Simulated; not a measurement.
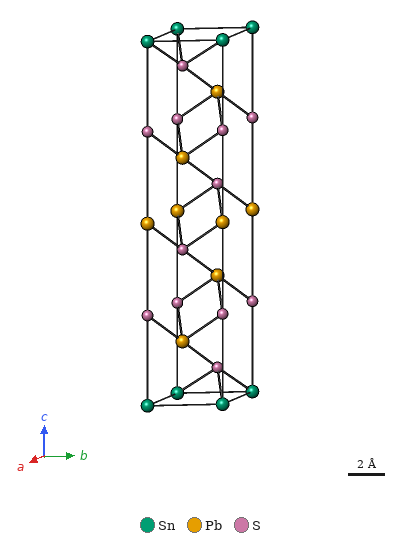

The input geometry (ball-and-stick view of the cell of the calculation, seen slightly off an axis). An atom can appear more than once, as a periodic image.

## SnPb5S6: band-structure calculation

- system: SnPb5S6 (P-3m1, 12 atoms in the cell)
- method: DFT PBE, scalar-relativistic, plane waves, PAW, no spin polarisation

The structure was made by a generator, so it may or may not be a known phase.

Output
```
scf.n_extra_bands = 30 over 60 filled bands (N_el = 120.0): the run solves 90 bands
Engine: dft, x86_64-unknown-linux-gnu
Pseudopotentials: kind: paw
Pseudopotential: Sn, paw, valence charge 14, recommended cutoff 420 eV (normal), Sn.paw
Pseudopotential: Pb, paw, valence charge 14, recommended cutoff 420 eV (normal), Pb.paw
Pseudopotential: S, paw, valence charge 6, recommended cutoff 420 eV (normal), S.paw
Functional definition: PBE
  parameter kappa = 0.804
  parameter beta = 0.06672455060314922
  exchange = pbe_x(kappa = kappa, mu = beta*pi^2/3)
  correlation = pbe_c(beta = beta)
Crystal: 12 atoms, lattice volume = 321.343 Å³
Basis set: ecut = 420 eV, 6231 PW (Γ), exchange–correlation on 60×60×288 points (8 copies of the dense FFT grid, shifted against one another)
Bands: 90, of which v1, the nominal top of the filled ones, is band 60 counted from 1 (59 counted from 0)
Symmetry: 12 space group operations
Space group: P-3m1 (ITA 164), of the structure as read, at distance tolerance 6.8e-5 Å
k-points: 38 of 288
Non-local potential: Sn, projectors of the file, l = 0: 2, l = 1: 2, l = 2: 2, l = 3: 2
Non-local potential: Pb, projectors of the file, l = 0: 2, l = 1: 2, l = 2: 2, l = 3: 2
Non-local potential: S, projectors of the file, l = 0: 2, l = 1: 2, l = 2: 2
PAW form: soft (Blöchl's): semilocal exchange-correlation on the pseudo side does not see the compensation charge
PAW one-centre angular grid: Sn, 590 points (default); XC on 64 Gauss nodes
PAW one-centre angular grid: Pb, 590 points (default); XC on 64 Gauss nodes
PAW one-centre angular grid: S, 110 points (default); XC on 64 Gauss nodes
Initial density: superposition of atomic densities (neutral atoms: chi_scale 0, normalization atom), corrected by the library's trained network
Initial wavefunctions: pseudopotential atomic-orbital guess
Functional: x = pbe(κ = 0.804, μ = 0.2195149727645171), c = pbe(β = 0.06672455060314922)
SCF iter   1: F=—  HF=-70974.934610 eV  |F-HF|=—  |Δ(HF+E_count)|=         —  Δρ=1.01e-3  dr2=7.39e-3  ethr=1.77e-3  ⟨swp⟩=6.1  Hψ=14786  notcnv=0  defer=443
preconditioner: auto → Resta (q_TF=auto, 2.315 Å⁻¹)  ε∞=2.8  [insulator: Δε(μ)=0.306 eV  Ē_g=16.700 eV  σ=0.020 eV  W_gap=1.00  n_scr=80 (ndim 8)  ℏωp=22.7 eV  f_vac=0.001  D(μ)=0.00/eV (n_scr^D=0)  ε∞_Penn≈2.8]
SCF iter   2: F=—  HF=-70974.928546 eV  |F-HF|=—  |Δ(HF+E_count)|=   6.06e-3  Δρ=6.47e-4  dr2=2.07e-3  ethr=6.16e-6  ⟨swp⟩=2.0  Hψ=6395  notcnv=0  defer=852
SCF iter   3: F=—  HF=-70974.928509 eV  |F-HF|=—  |Δ(HF+E_count)|=   3.76e-5  Δρ=1.92e-4  dr2=1.72e-4  ethr=1.72e-6  ⟨swp⟩=2.0  Hψ=3418  notcnv=0  defer=852
SCF iter   4: F=—  HF=-70974.928492 eV  |F-HF|=—  |Δ(HF+E_count)|=   1.66e-5  Δρ=6.65e-5  dr2=1.22e-5  ethr=1.43e-7  ⟨swp⟩=2.0  Hψ=4816  notcnv=0  defer=852
SCF iter   5: F=—  HF=-70974.928067 eV  |F-HF|=—  |Δ(HF+E_count)|=   4.25e-4  Δρ=1.27e-5  dr2=7.49e-7  ethr=1.02e-8  ⟨swp⟩=2.0  Hψ=4447  notcnv=0  defer=852
SCF iter   6: F=-70974.928067 eV  HF=-70974.928067 eV  |F-HF|=4.42e-8  |Δ(HF+E_count)|=   4.16e-7  Δρ=3.81e-6  dr2=5.82e-8  ethr=8.33e-11  ⟨swp⟩=23.3  Hψ=34519  notcnv=0
SCF 1 converged in 6 iterations: F = -70974.928067 eV  dr2 = 5.82e-8
  greatest PAW one-centre occupation: 0.992 electrons in one spin orbital (limit 2), on the Sn atom at site 0 (counted from 0), in its partial waves of l = 2
```

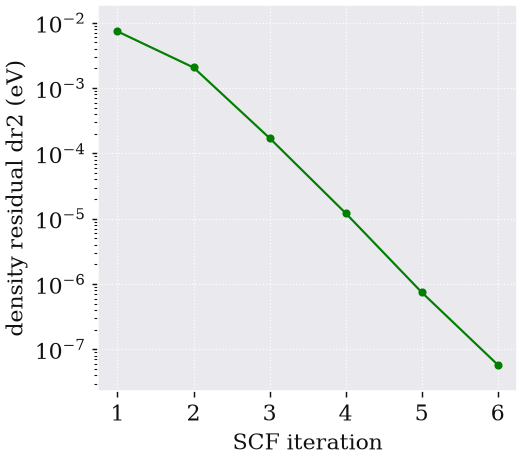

Convergence of the self-consistent field: density residual dr2 against the SCF iteration. The residual falls at every step.

```
NSCF: frozen V_eff on 93 k-points
NSCF: frozen V_eff on 73 k-points
SCF converged after 6 iterations
Free energy (F): -70974.928067 eV
Harris-Foulkes:  -70974.928067 eV  (|F-HF|=4.42e-8)
Internal energy: -70974.928067 eV  (E = F + TS)
E sigma→0 (E₀):  -70974.928067 eV
Fermi energy:    8.153759 eV
--- Per-component energies (eV) ---
  E_band       = -431.425356
  E_kinetic    = 2253.361839
  E_local      = -7344.437613  (includes V_loc(G=0)·N_el)
  E_nonlocal   = 1887.716691
  E_hartree    = 3042.243971
  E_xc         = -2070.959083
  E_vxc        = -1283.444450  (∫ρ·V_xc dr)
  E_paw        = -59748.574395  (= ΣΔE_a)
  E_vpaw       = -2029.119780  (= ΣTr[D̂ρ^β])
  E_aug_tail   = 0.000252  (compensation charges beyond the density's cutoff)
  E_ewald      = -8994.279730
  E_smearing   = -0.000000  (= −TS)
  E_closure    = 0.000000  (closes the sum)
  Σ components = -70974.928067   (vs F -70974.928067, Δ=0.00e0)
--- Forces (eV/Å), atoms counted from 1 ---
  atom   1  Sn     0.00000000    -0.00000000     0.00000000
  atom   2  Pb     0.00000000     0.00000000     0.00131253
  atom   3  Pb    -0.00000000    -0.00000000     0.00026862
  atom   4  Pb    -0.00000000    -0.00000000     0.00000000
  atom   5  Pb     0.00000000     0.00000000    -0.00026862
  atom   6  Pb    -0.00000000    -0.00000000    -0.00131253
  atom   7  S     -0.00000000     0.00000000    -0.00094110
  atom   8  S      0.00000000    -0.00000000     0.00013466
  atom   9  S      0.00000000    -0.00000000     0.00049911
  atom  10  S     -0.00000000     0.00000000    -0.00049911
  atom  11  S     -0.00000000     0.00000000    -0.00013466
  atom  12  S      0.00000000     0.00000000     0.00094110
  max |Σ_I F_I| component: 8.96e-18 eV/Å
--- Stress (GPa, compression-positive) ---
        0.003903       0.000000       0.000000
        0.000000       0.003903      -0.000000
       -0.000000      -0.000000      -0.000851
  P = ⅓ Tr σ = 0.0023 GPa (0.023 kbar)
--- Band table (eV; the first three rows and the last of 38) ---
  k-point 0: bands = ["-13.4503", "-13.4411", "-13.4411", "-13.4389", "-13.4389", "-8.9225", "-8.9225", "-8.9194", "-8.9194", "-8.9141", "-8.9141", "-8.9099", "-8.9099", "-8.9099", "-8.9096", "-8.9092", "-8.9092", "-8.9077", "-8.9065", "-8.9050", "-8.8934", "-8.8934", "-8.8926", "-8.8926", "-8.8857", "-8.8857", "-8.8768", "-8.8768", "-8.8690", "-8.8690", "-5.4220", "-5.2099", "-5.1992", "-4.6709", "-4.6515", "-4.2904", "-0.7087", "-0.1488", "0.1452", "1.0939", "1.4246", "2.3264", "5.8236", "5.8236", "5.8489", "5.8961", "5.8961", "5.9232", "5.9232", "6.0445", "6.0445", "6.1141", "6.1141", "6.2186", "6.2186", "6.3679", "6.3777", "7.1961", "7.2696", "7.9799", "8.3028", "9.3162", "9.5072", "9.8440", "9.8440", "10.3935", "10.3935", "10.4880", "10.4880", "11.2087", "11.3697", "11.8119", "11.8119", "11.8502", "11.8502", "12.9533", "12.9584", "12.9584", "14.5380", "14.5380", "14.5463", "14.5646", "14.6061", "15.1103", "15.1103", "15.2292", "15.2470", "15.2765", "15.2765", "16.4741"]
  k-point 1: bands = ["-13.4503", "-13.4411", "-13.4411", "-13.4389", "-13.4389", "-8.9225", "-8.9225", "-8.9194", "-8.9194", "-8.9141", "-8.9141", "-8.9099", "-8.9099", "-8.9097", "-8.9097", "-8.9092", "-8.9092", "-8.9076", "-8.9065", "-8.9050", "-8.8934", "-8.8934", "-8.8926", "-8.8926", "-8.8857", "-8.8857", "-8.8768", "-8.8768", "-8.8690", "-8.8690", "-5.3681", "-5.3645", "-4.9637", "-4.9477", "-4.4126", "-4.3881", "-0.6225", "-0.3876", "0.4695", "0.7918", "1.5852", "2.2957", "5.8255", "5.8255", "5.8794", "5.8794", "5.9571", "5.9571", "5.9839", "6.0082", "6.0082", "6.0238", "6.1404", "6.1404", "6.2095", "6.2095", "6.7919", "6.8218", "7.5838", "7.7197", "8.6358", "8.8081", "9.9272", "9.9272", "10.0876", "10.0876", "10.1792", "10.3658", "11.0392", "11.0392", "11.1002", "11.1002", "12.2967", "12.4097", "12.5650", "12.5650", "12.5990", "12.5990", "14.5820", "14.5873", "14.6232", "14.6232", "14.7467", "14.7568", "14.8660", "14.8660", "15.7309", "15.7309", "15.8823", "15.8823"]
  k-point 2: bands = ["-13.4497", "-13.4414", "-13.4400", "-13.4397", "-13.4391", "-8.9269", "-8.9230", "-8.9195", "-8.9165", "-8.9165", "-8.9120", "-8.9112", "-8.9101", "-8.9084", "-8.9074", "-8.9072", "-8.9065", "-8.9065", "-8.9059", "-8.9037", "-8.8972", "-8.8960", "-8.8933", "-8.8924", "-8.8867", "-8.8855", "-8.8789", "-8.8765", "-8.8721", "-8.8686", "-5.3724", "-5.1614", "-5.1513", "-4.6305", "-4.6093", "-4.2571", "-0.6560", "-0.1296", "0.1584", "1.0170", "1.3261", "2.1787", "5.4739", "5.5726", "5.6552", "5.7380", "5.7714", "5.7964", "5.8353", "5.8576", "5.9121", "6.0444", "6.0480", "6.1031", "6.2496", "6.6070", "6.7185", "7.1881", "7.3745", "7.5843", "8.6963", "9.1504", "9.2746", "10.0085", "10.2282", "10.4301", "10.5744", "10.7028", "10.8845", "10.8930", "11.2054", "11.4030", "12.0123", "12.2050", "12.2497", "12.2924", "12.6572", "12.7164", "14.0526", "14.4572", "14.6964", "14.7512", "14.8107", "14.8684", "15.0057", "15.2357", "15.5242", "15.7925", "15.8078", "16.1731"]
  k-point 37: bands = ["-13.4477", "-13.4477", "-13.4412", "-13.4339", "-13.4339", "-8.9688", "-8.9681", "-8.9671", "-8.9671", "-8.9346", "-8.9346", "-8.9018", "-8.9000", "-8.9000", "-8.8975", "-8.8975", "-8.8970", "-8.8949", "-8.8925", "-8.8925", "-8.8923", "-8.8880", "-8.8864", "-8.8864", "-8.8825", "-8.8720", "-8.8720", "-8.8653", "-8.8653", "-8.8645", "-4.0765", "-4.0765", "-3.9628", "-3.9628", "-3.9583", "-3.9583", "-0.2088", "-0.2088", "-0.1995", "-0.1995", "-0.1992", "0.9353", "3.7172", "3.7172", "3.7509", "3.8083", "3.8083", "3.8227", "4.8521", "4.8521", "4.8651", "4.8884", "4.8884", "4.9891", "6.4940", "6.4940", "6.5362", "6.5362", "6.5368", "6.9975", "10.0523", "10.0523", "10.0734", "10.0913", "10.1323", "10.1323", "11.5761", "11.5852", "11.5852", "11.6263", "11.6846", "11.6846", "12.3859", "12.4515", "12.4671", "12.4671", "12.5892", "12.5892", "15.1259", "15.1259", "15.2857", "15.3582", "15.3582", "15.3623", "16.5984", "16.5984", "16.6951", "16.7694", "16.7948", "16.7948"]
--- Löwdin populations: 12 sites ---
  site symbol       q [e]
     0     Sn     13.5034
     1     Pb     13.4763
     2     Pb     13.4664
     3     Pb     13.4659
     4     Pb     13.4664
     5     Pb     13.4763
     6      S      6.4477
     7      S      6.4762
     8      S      6.4778
     9      S      6.4778
    10      S      6.4762
    11      S      6.4477
  spilling = 0.002847 (of n_electrons = 120.000000)
```

File populations.tsv
```
# site	symbol	l	j	q
# orbitals = lowdin
# n_electrons = 120.000000
# spilling = 0.002847
0	Sn	0_5S	-	1.912027
0	Sn	1_5P	-	1.592483
0	Sn	2_4D	-	9.998921
1	Pb	0_6S	-	1.946200
1	Pb	1_6P	-	1.532732
1	Pb	2_5D	-	9.997347
2	Pb	0_6S	-	1.947280
2	Pb	1_6P	-	1.521796
2	Pb	2_5D	-	9.997362
3	Pb	0_6S	-	1.947388
3	Pb	1_6P	-	1.521175
3	Pb	2_5D	-	9.997363
4	Pb	0_6S	-	1.947280
4	Pb	1_6P	-	1.521796
4	Pb	2_5D	-	9.997362
5	Pb	0_6S	-	1.946200
5	Pb	1_6P	-	1.532732
5	Pb	2_5D	-	9.997347
6	S	0_3S	-	1.796713
6	S	1_3P	-	4.651008
7	S	0_3S	-	1.795187
7	S	1_3P	-	4.681045
8	S	0_3S	-	1.794403
8	S	1_3P	-	4.683447
9	S	0_3S	-	1.794403
9	S	1_3P	-	4.683447
10	S	0_3S	-	1.795187
10	S	1_3P	-	4.681045
11	S	0_3S	-	1.796713
11	S	1_3P	-	4.651008
```

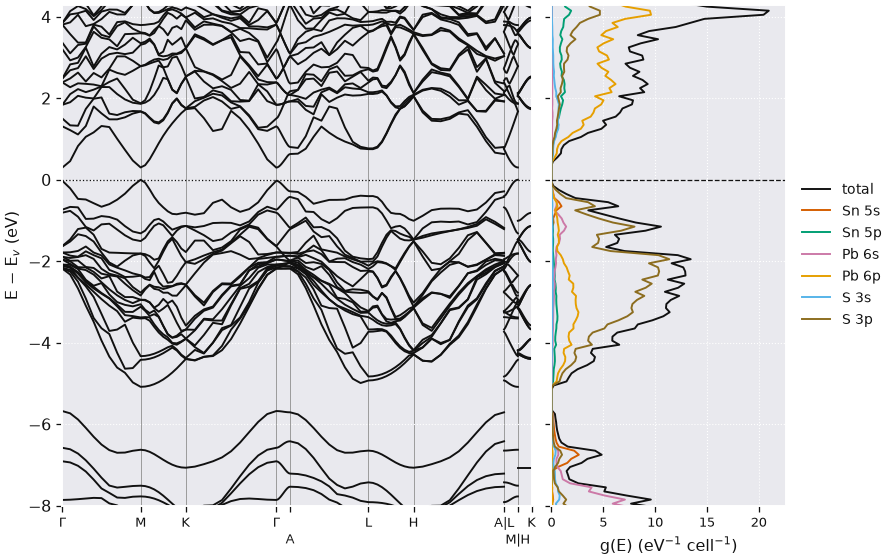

Band structure along Γ–M–K–Γ–A–L–H–A|L–M|H–K and density of states (projected on Löwdin-orthogonalised atomic shells), with energies from the valence-band top. There is a gap of 0.30 eV on this path, direct, at M.

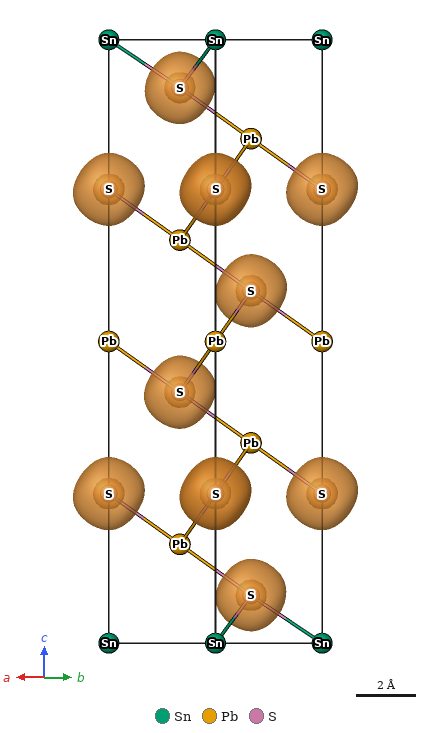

Isosurface of the ELF at 0.7 (orange), seen along [110]. Core shells and regions of very low density are left out. Sticks mark near contacts. The outline is the cell set on symmetry axes. Values along the shortest contacts: Sn–S (2.94 Å): the ELF peaks at about 0.85 in the valence shell of S, 0.8 Å from its nucleus, and drops to about 0.30 between the two atoms. Pb–S (3.00 Å): the ELF peaks at about 0.85 in the valence shell of S, 0.8 Å from its nucleus, and drops to about 0.20 between the two atoms. The fields are those of the smooth PAW valence density.

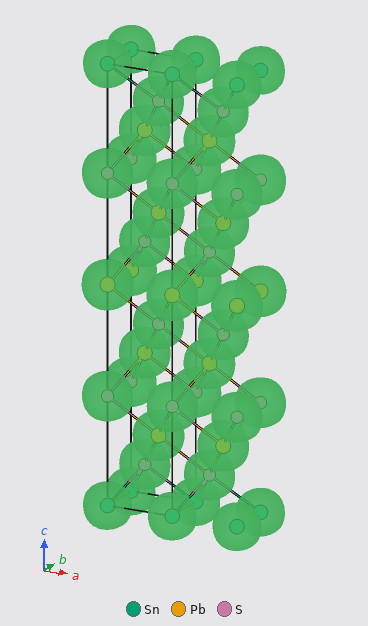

Isosurface of the valence charge density (pseudo) at 0.3 e/Å³ (green), seen slightly off an axis. Sticks mark near contacts. The outline is the cell set on symmetry axes. At this value the density breaks into separate islands; it holds about 80 % of the electrons treated as valence (semicore included). It is pinched off along the Sn–S (2.94 Å) and Pb–S (3.00 Å) contacts. On the grid the lowest density along these lines, outside the cores, is 0.22 e/Å³ (Sn–S, 2.94 Å) and 0.21 e/Å³ (Pb–S, 3.00 Å).

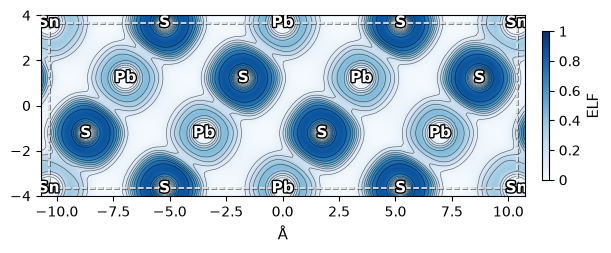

ELF on the (110) plane of the conventional cell. Atoms in the plane: Sn, Pb and S. Sn–S (2.94 Å): the ELF peaks at about 0.85 in the valence shell of S, 0.8 Å from its nucleus, and drops to about 0.30 between the two atoms. Pb–S (3.00 Å): the ELF peaks at about 0.85 in the valence shell of S, 0.8 Å from its nucleus, and drops to about 0.20 between the two atoms.

This output came from the following input.

The input
```yaml
crystal:
  lattice:
    - [4.2306369441, 2.9e-09, 0.0]
    - [-2.1153184745, 3.6638390663, 0.0]
    - [0.0, 0.0, 20.7312931012]
  atoms:
    - { symbol: Sn, position: [0.0, 0.0, 0.0] }
    - { symbol: Pb, position: [0.3333333333, 0.6666666667, 0.8361451154] }
    - { symbol: Pb, position: [0.6666666667, 0.3333333333, 0.6680591794] }
    - { symbol: Pb, position: [0.0, 0.0, 0.5] }
    - { symbol: Pb, position: [0.3333333333, 0.6666666667, 0.3319408206] }
    - { symbol: Pb, position: [0.6666666667, 0.3333333333, 0.1638548846] }
    - { symbol: S, position: [0.6666666667, 0.3333333333, 0.9207630844] }
    - { symbol: S, position: [0.0, 0.0, 0.7521741403] }
    - { symbol: S, position: [0.3333333333, 0.6666666667, 0.5840412088] }
    - { symbol: S, position: [0.6666666667, 0.3333333333, 0.4159587912] }
    - { symbol: S, position: [0.0, 0.0, 0.2478258597] }
    - { symbol: S, position: [0.3333333333, 0.6666666667, 0.0792369156] }
basis:
  ecutwfc: 420
kpoints:
  mp_grid: { grid: [12, 12, 2] }
  band_path:
    path:
      - [[0.0, 0.0, 0.0], [0.5, 0.0, 0.0], [0.33333333, 0.33333333, 0.0], [0.0, 0.0, 0.0], [0.0, 0.0, 0.5], [0.5, 0.0, 0.5], [0.33333333, 0.33333333, 0.5], [0.0, 0.0, 0.5]]
      - [[0.5, 0.0, 0.5], [0.5, 0.0, 0.0]]
      - [[0.33333333, 0.33333333, 0.5], [0.33333333, 0.33333333, 0.0]]
    npoints: 10
hamiltonian:
  xc: pbe
scf:
  occupations: { method: gaussian, width: 0.02 }
  n_extra_bands: 30
output:
  forces: true
  stress: true
  eigenvalues: true
  populations: true
  dos: { projected: true, de: 0.02, nscf_kmesh: { grid: [15, 15, 3] } }
  bader: false
  write_density: true
  write_potential: true
  elf: true
  volumetric_format: npy
```

Run as:
```bash
dft run input.yaml --threads 1 --pin off --max-ram 2560MiB --backend cpu --events-out ev --progress --plain --runs-dir out
```

Summary

```csv
quantity,value
outcome,converged
space group (tolerance 0.01 Å),P-3m1 (164)
electrons treated,120
free energy,−70974.9281 eV
Fermi energy,8.154 eV
gap on the k-point mesh,0.30 eV
gap on the band path,0.30 eV
pressure,0.00 GPa
largest force (length of the vector),0.001 eV/Å
hardware,"1 thread of Intel Xeon (Granite Rapids), 192 GiB of memory available, shared host"
wall time,2.3 min
peak memory,1.7 GiB
```

Remarks

Spin–orbit coupling is left out, which matters for Pb.
